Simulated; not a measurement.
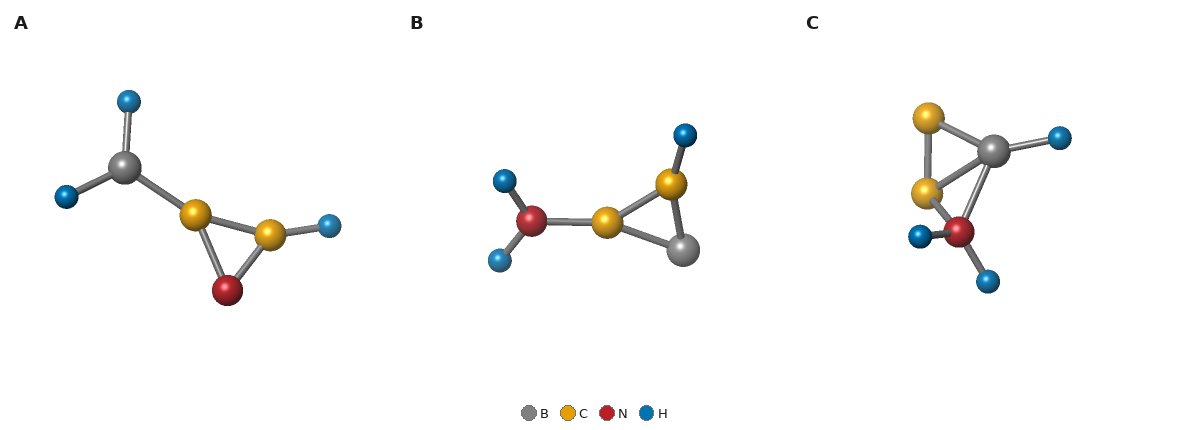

3 stationary structures of one formula. State: neutral, doublet. Geometries: PBE0-D4/def2-TZVP. Electronic energies: B3LYP-D4/def2-TZVPP, without zero-point energy. No frequency run is at hand to confirm each as a minimum. Each is one conformer, not always the lowest.

> Which structure is the most stable?

B is lowest (Cs); A lies 0.541 eV above it (Cs), C lies 1.899 eV above it (C1).

Run times: 3 timed runs behind this (B3LYP-D4/def2-TZVPP; inputs of 7 atoms) took 2.3 to 4.2 s of wall time each, on 2 threads of Arm Neoverse V1 or Arm Neoverse V2. The hosts were shared, and the program was a development build.
